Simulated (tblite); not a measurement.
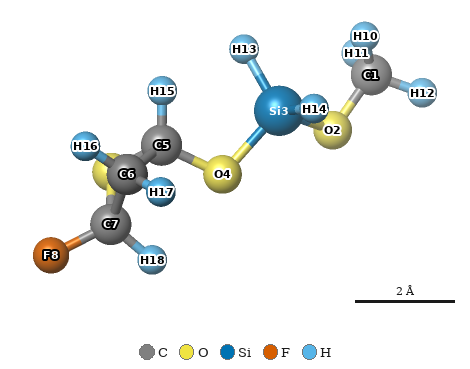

Fig. 1: The input geometry (ball-and-stick view, seen at a tilt; atoms are numbered from 1 in the order of the input).

Geometry relaxation, with input and output: C$_{4}$H$_{9}$FO$_{3}$Si (part 1 of 2)

C$_{4}$H$_{9}$FO$_{3}$Si, computed with GFN2-xTB geometry optimisation, gas phase (tblite 0.8.0).

It belongs to a series of runs on one base structure; here: H on Si replaced by OCH3.

## What the program printed
```
step      E/eV     max force
  0    -866.71067    3.155
  1    -867.15105    2.053
  2    -867.32438    1.223
  3    -867.40335    1.017
  4    -867.48778    0.614
  5    -867.51652    0.590
  6    -867.59421    0.717
  7    -867.62877    0.535
  8    -867.66821    0.484
  9    -867.70720    0.544
 10    -867.75699    0.678
 11    -867.81381    0.611
 12    -867.87858    0.530
 13    -867.92176    0.332
 14    -867.94264    0.319
 15    -867.96191    0.291
 16    -867.97744    0.251
 17    -867.98915    0.250
 18    -867.99880    0.210
 19    -868.00788    0.258
 20    -868.01701    0.251
 21    -868.02529    0.215
 22    -868.03280    0.232
 23    -868.04104    0.264
 24    -868.05067    0.282
 25    -868.06006    0.243
 26    -868.06792    0.210
 27    -868.07320    0.166
 28    -868.07740    0.143
 29    -868.08100    0.131
 30    -868.08410    0.125
 31    -868.08709    0.140
 32    -868.09027    0.136
 33    -868.09309    0.129
 34    -868.09491    0.079
 35    -868.09574    0.062
 36    -868.09624    0.053
 37    -868.09673    0.063
 38    -868.09733    0.056
 39    -868.09778    0.055
 40    -868.09825    0.059
 41    -868.09884    0.056
 42    -868.09965    0.063
 43    -868.10053    0.064
 44    -868.10127    0.070
 45    -868.10191    0.077
 46    -868.10261    0.081
 47    -868.10344    0.076
 48    -868.10434    0.076
 49    -868.10526    0.071
 50    -868.10626    0.089
 51    -868.10733    0.083
 52    -868.10836    0.066
 53    -868.10925    0.069
 54    -868.11006    0.066
 55    -868.11086    0.076
 56    -868.11162    0.058
 57    -868.11225    0.049
 58    -868.11275    0.048
 59    -868.11321    0.056
 60    -868.11366    0.054
 61    -868.11400    0.038
 62    -868.11422    0.035
 63    -868.11445    0.050
 64    -868.11478    0.056
 65    -868.11552    0.064
 66    -868.11623    0.072
 67    -868.11729    0.075
 68    -868.11857    0.089
 69    -868.12034    0.116
 70    -868.12248    0.122
 71    -868.12515    0.129
 72    -868.12863    0.138
 73    -868.13303    0.146
 74    -868.13752    0.144
 75    -868.14204    0.137
 76    -868.14620    0.136
 77    -868.12431    0.574
 78    -868.15122    0.161
 79    -868.15226    0.137
 80    -868.15503    0.087
 81    -868.15717    0.119
 82    -868.15792    0.069
 83    -868.15849    0.053
 84    -868.15920    0.053
 85    -868.15967    0.065
 86    -868.16029    0.059
 87    -868.16082    0.069
 88    -868.16139    0.045
 89    -868.16202    0.044
 90    -868.16262    0.048
 91    -868.16305    0.045
 92    -868.16338    0.043
 93    -868.16372    0.041
 94    -868.16413    0.051
 95    -868.16456    0.052
 96    -868.16494    0.055
 97    -868.16525    0.044
 98    -868.16544    0.028
 99    -868.16556    0.030
100    -868.16568    0.029
101    -868.16588    0.025
102    -868.16601    0.031
103    -868.16624    0.041
104    -868.16652    0.054
105    -868.16702    0.068
106    -868.16774    0.070
107    -868.16854    0.064
108    -868.16915    0.047
109    -868.16955    0.047
110    -868.17003    0.055
111    -868.17066    0.102
112    -868.17212    0.119
113    -868.17509    0.102
114    -868.17697    0.079
115    -868.17757    0.087
116    -868.17840    0.063
117    -868.17907    0.053
118    -868.17991    0.064
119    -868.18033    0.052
120    -868.18094    0.066
121    -868.18148    0.053
122    -868.18195    0.047
123    -868.18231    0.046
124    -868.18260    0.042
125    -868.18282    0.049
126    -868.18303    0.045
127    -868.18343    0.032
128    -868.18364    0.037
129    -868.18394    0.032
130    -868.18411    0.028
131    -868.18429    0.029
132    -868.18443    0.026
133    -868.18454    0.030
134    -868.18467    0.028
135    -868.18486    0.036
136    -868.18521    0.046
137    -868.18570    0.051
138    -868.18621    0.059
139    -868.18668    0.046
140    -868.18719    0.054
141    -868.18791    0.068
142    -868.18906    0.069
143    -868.19055    0.098
144    -868.19255    0.120
145    -868.19381    0.142
146    -868.19640    0.126
147    -868.19870    0.157
148    -868.20157    0.247
149    -868.20642    0.129
150    -868.21041    0.219
151    -868.21505    0.137
152    -868.21765    0.122
153    -868.21911    0.181
154    -868.22088    0.143
155    -868.22086    0.094
156    -868.22296    0.084
157    -868.22409    0.143
158    -868.22549    0.118
159    -868.22793    0.074
160    -868.22942    0.113
161    -868.23259    0.106
162    -868.23069    0.301
163    -868.23804    0.192
164    -868.24139    0.095
165    -868.24237    0.345
166    -868.24798    0.181
167    -868.25063    0.074
168    -868.25173    0.304
169    -868.25504    0.053
170    -868.25633    0.070
171    -868.25343    0.307
172    -868.25928    0.070
173    -868.26052    0.101
174    -868.25875    0.306
175    -868.26339    0.053
176    -868.26477    0.054
177    -868.26536    0.267
178    -868.26850    0.047
179    -868.27001    0.047
180    -868.27052    0.229
181    -868.27319    0.052
182    -868.27421    0.035
183    -868.27207    0.256
184    -868.27547    0.048
185    -868.27602    0.043
186    -868.27415    0.232
187    -868.27695    0.040
188    -868.27745    0.043
189    -868.27521    0.280
190    -868.27858    0.042
191    -868.27924    0.042
192    -868.27779    0.255
193    -868.28068    0.061
194    -868.28148    0.048
195    -868.27937    0.287
196    -868.28301    0.040
197    -868.28393    0.050
198    -868.28311    0.270
199    -868.28608    0.056
200    -868.28728    0.063
201    -868.28670    0.316
202    -868.29008    0.085
203    -868.29162    0.072
204    -868.29182    0.321
205    -868.29559    0.090
206    -868.29774    0.110
207    -868.30065    0.272
208    -868.30474    0.101
209    -868.30908    0.104
210    -868.31371    0.244
211    -868.31941    0.173
212    -868.32729    0.169
213    -868.33241    0.132
214    -868.33399    0.158
215    -868.33141    0.238
216    -868.33598    0.238
217    -868.33677    0.106
218    -868.33825    0.061
219    -868.33925    0.076
220    -868.34023    0.097
221    -868.34142    0.110
222    -868.34248    0.100
223    -868.34390    0.120
224    -868.34523    0.111
225    -868.34603    0.076
226    -868.34649    0.047
227    -868.34689    0.039
228    -868.34720    0.041
229    -868.34744    0.035
230    -868.34763    0.032
231    -868.34783    0.030
232    -868.34800    0.024
233    -868.34810    0.033
234    -868.34817    0.027
235    -868.34824    0.027
236    -868.34830    0.018
237    -868.34837    0.019
238    -868.34845    0.017
239    -868.34851    0.019
240    -868.34857    0.016
241    -868.34862    0.014
242    -868.34868    0.013
243    -868.34873    0.011
244    -868.34877    0.012
245    -868.34879    0.011
246    -868.34882    0.012
247    -868.34885    0.010
248    -868.34887    0.011
249    -868.34889    0.009
```

## Trajectory as extended XYZ (Å, eV, eV/Å), 12 of the 250 frames kept, from step=0 to step=249
```
18
Properties=species:S:1:pos:R:3:forces:R:3 step=0 energy=-866.71067
C     3.5852   -0.4316    0.1883    0.3220  -0.2900   0.1080
O     2.3235   -0.3471    0.8071   -1.5870   0.7840  -1.9460
Si    1.1974    0.3591   -0.2617   -0.1860  -0.7550   2.6240
O    -0.3809    0.1343    0.4093    2.4640  -0.2340  -1.9570
C    -1.2112   -0.2095   -0.6431   -0.1810   0.8060  -1.6990
C    -2.4342    0.6750   -0.6698   -0.0030   2.4110   1.1460
C    -2.8342   -0.3586    0.3580   -1.4890   0.1980  -0.2800
F    -4.1750   -0.6395    0.4097    0.6760  -0.1790   0.3120
O    -2.0565   -1.2848   -0.3629    0.4750  -1.5450   1.1580
H     3.5786    0.1650   -0.7371    0.5740  -0.1070   0.5180
H     3.8300   -1.4774   -0.0905   -0.2550   0.4210   0.2350
H     4.3137   -0.0920    0.9353    0.0050   0.0890  -0.4400
H     1.2531   -0.2779   -1.5823    0.2260   0.0330   0.2210
H     1.4061    1.8124   -0.3335   -0.0500  -0.2080  -0.0150
H    -0.7226   -0.2376   -1.6315   -0.1220  -0.6040   0.5020
H    -3.0100    0.6585   -1.5968    0.1510  -0.1580   0.3460
H    -2.2731    1.6987   -0.2778   -0.2630  -0.2820  -0.3930
H    -2.3986   -0.1409    1.3639   -0.7570  -0.3790  -0.4420
18
Properties=species:S:1:pos:R:3:forces:R:3 step=23 energy=-868.04104
C     3.7373   -0.4638    0.2947   -0.0500   0.0060  -0.0410
O     2.3488   -0.3061    0.4107   -0.0250   0.0150   0.0200
Si    1.3366    0.4446   -0.5977    0.0790  -0.0190   0.0450
O    -0.1603    0.0797   -0.1099    0.0640  -0.0750   0.1840
C    -1.3315   -0.2821   -0.6983    0.0440   0.0300   0.0210
C    -2.4790    0.7262   -0.4805    0.0690   0.0240  -0.0350
C    -3.0201   -0.3454    0.4625   -0.0510   0.1070  -0.0690
F    -4.2760   -0.7729    0.1442    0.0180  -0.0930  -0.0660
O    -2.0310   -1.2603    0.0739    0.0120   0.0060   0.1310
H     4.1380    0.1027   -0.5475   -0.0310   0.0000  -0.0300
H     3.9513   -1.5252    0.1383    0.0540   0.0790   0.0790
H     4.2392   -0.1139    1.2032   -0.2070  -0.0900  -0.0230
H     1.6151    0.0474   -1.9691   -0.0800  -0.0940  -0.2330
H     1.4312    1.8934   -0.4669    0.0070   0.1350   0.0320
H    -1.1679   -0.6258   -1.7264   -0.0210  -0.0190  -0.0140
H    -3.1091    0.8626   -1.3566    0.0330   0.0840   0.0830
H    -2.1834    1.6676   -0.0279   -0.0310  -0.0150  -0.0500
H    -3.0480   -0.1224    1.5381    0.1180  -0.0790  -0.0340
18
Properties=species:S:1:pos:R:3:forces:R:3 step=45 energy=-868.10191
C     3.7130   -0.4518    0.3096   -0.0300  -0.0100  -0.0140
O     2.3216   -0.3935    0.2375   -0.0220   0.0040  -0.0120
Si    1.3272    0.4380   -0.7093   -0.0150  -0.0070  -0.0210
O    -0.1129    0.0552   -0.0808    0.0270  -0.0240   0.0110
C    -1.2980   -0.2912   -0.6413    0.0250  -0.0030   0.0060
C    -2.4211    0.7420   -0.4275    0.0290   0.0000  -0.0150
C    -3.0226   -0.3458    0.4596   -0.0010   0.0030  -0.0090
F    -4.2267   -0.8072    0.0079   -0.0390   0.0010  -0.0130
O    -1.9919   -1.2435    0.1671    0.0030   0.0090  -0.0160
H     4.1856    0.1341   -0.4810   -0.0060   0.0130   0.0340
H     4.0191   -1.4955    0.2115    0.0390   0.0100   0.0090
H     4.0362   -0.0752    1.2831    0.0110   0.0100  -0.0420
H     1.4141    0.0560   -2.1216    0.0300  -0.0170   0.0140
H     1.4730    1.8890   -0.5628    0.0020  -0.0330  -0.0060
H    -1.1730   -0.6637   -1.6660    0.0200   0.0180  -0.0020
H    -3.0178    0.9713   -1.3046   -0.0110  -0.0110  -0.0020
H    -2.0873    1.6449    0.0717   -0.0440   0.0040   0.0630
H    -3.1475   -0.1568    1.5319   -0.0160   0.0320   0.0150
18
Properties=species:S:1:pos:R:3:forces:R:3 step=68 energy=-868.11857
C     3.7418   -0.3877    0.3037   -0.0130   0.0210   0.0090
O     2.3535   -0.4954    0.2110   -0.0140   0.0730   0.0380
Si    1.3303    0.3040   -0.7352   -0.0100   0.0030  -0.0250
O    -0.0934   -0.0390   -0.0477    0.0060  -0.0220   0.0480
C    -1.3054   -0.2788   -0.6022    0.0200   0.0220  -0.0180
C    -2.3878    0.7893   -0.3439   -0.0650  -0.0340   0.0380
C    -3.0767   -0.3377    0.4244    0.0110  -0.0500   0.0080
F    -4.2461   -0.7459   -0.1616    0.0060   0.0650   0.0610
O    -2.0452   -1.2397    0.1535    0.0250   0.0000  -0.0150
H     4.1443    0.2473   -0.4858    0.0490  -0.0170  -0.0150
H     4.1822   -1.3834    0.2312   -0.0180  -0.0140  -0.0470
H     4.0103    0.0400    1.2717   -0.0280   0.0290   0.0160
H     1.3980   -0.1605   -2.1234   -0.0010   0.0020   0.0020
H     1.4815    1.7635   -0.6844    0.0250  -0.0550   0.0020
H    -1.2113   -0.5883   -1.6500    0.0070  -0.0440  -0.0400
H    -2.9425    1.1029   -1.2236    0.0460   0.0690   0.0190
H    -2.0560    1.6347    0.2518   -0.0090  -0.0600  -0.0260
H    -3.2863   -0.2190    1.4952   -0.0370   0.0120  -0.0570
18
Properties=species:S:1:pos:R:3:forces:R:3 step=91 energy=-868.16305
C     3.7433   -0.1900    0.3076    0.0000  -0.0020   0.0130
O     2.3541   -0.2859    0.3719   -0.0390  -0.0040  -0.0220
Si    1.2890    0.0731   -0.7731   -0.0020  -0.0360  -0.0140
O    -0.0829   -0.3635   -0.0293    0.0000   0.0060   0.0180
C    -1.3185   -0.3332   -0.5851    0.0040   0.0140  -0.0050
C    -2.2375    0.8187   -0.1324    0.0090   0.0100  -0.0130
C    -3.1515   -0.3164    0.3226    0.0030   0.0170   0.0040
F    -4.2704   -0.4367   -0.4609    0.0100   0.0030   0.0070
O    -2.2044   -1.2905    0.0009    0.0050   0.0060   0.0040
H     4.0688    0.4243   -0.5325   -0.0080   0.0240  -0.0010
H     4.1762   -1.1865    0.1997   -0.0160  -0.0190  -0.0070
H     4.1030    0.2523    1.2368    0.0180   0.0220   0.0280
H     1.4718   -0.6952   -2.0067    0.0240   0.0130  -0.0150
H     1.2750    1.5098   -1.0840   -0.0050  -0.0340  -0.0010
H    -1.2718   -0.4738   -1.6735    0.0020   0.0100   0.0040
H    -2.6346    1.4536   -0.9186   -0.0230  -0.0090   0.0310
H    -1.8168    1.4016    0.6811    0.0080  -0.0090  -0.0260
H    -3.5017   -0.3556    1.3604    0.0120  -0.0120  -0.0060
18
Properties=species:S:1:pos:R:3:forces:R:3 step=113 energy=-868.17509
C     3.6877   -0.0634    0.3644    0.0010   0.0400   0.0460
O     2.3039   -0.2303    0.3828   -0.0320   0.0430   0.0150
Si    1.2985   -0.1256   -0.8645   -0.0470  -0.0320   0.0220
O    -0.1051   -0.4615   -0.1242    0.0330   0.0370  -0.0190
C    -1.3402   -0.2957   -0.6630    0.0150  -0.0160   0.0290
C    -2.1754    0.8332   -0.0295   -0.0210   0.0090  -0.0050
C    -3.1315   -0.2993    0.3277   -0.0030  -0.0630  -0.0490
F    -4.3030   -0.2316   -0.3812   -0.0020  -0.0300  -0.0130
O    -2.2750   -1.2714   -0.1962    0.0170  -0.0060  -0.0040
H     3.9944    0.6600   -0.3936   -0.0150  -0.0190  -0.0040
H     4.1763   -1.0172    0.1548    0.0070   0.0110   0.0090
H     4.0006    0.2985    1.3464   -0.0030  -0.0590  -0.0330
H     1.5789   -1.1016   -1.9144    0.0070  -0.0300  -0.0640
H     1.2789    1.2266   -1.4369    0.0050   0.0010   0.0020
H    -1.3069   -0.2973   -1.7588    0.0200   0.0300  -0.0290
H    -2.5908    1.5677   -0.7107    0.0190   0.0390  -0.0180
H    -1.6807    1.2982    0.8158   -0.0040   0.0150   0.0190
H    -3.4192   -0.4828    1.3660    0.0020   0.0330   0.0960
```

Time and hardware: the GFN2-xTB geometry optimisation behind this (18 atoms in its input) took 2.1 s of wall time on one thread of Arm Neoverse V1, with a peak memory of 0.18 GiB. The host was shared, so the time is rough.
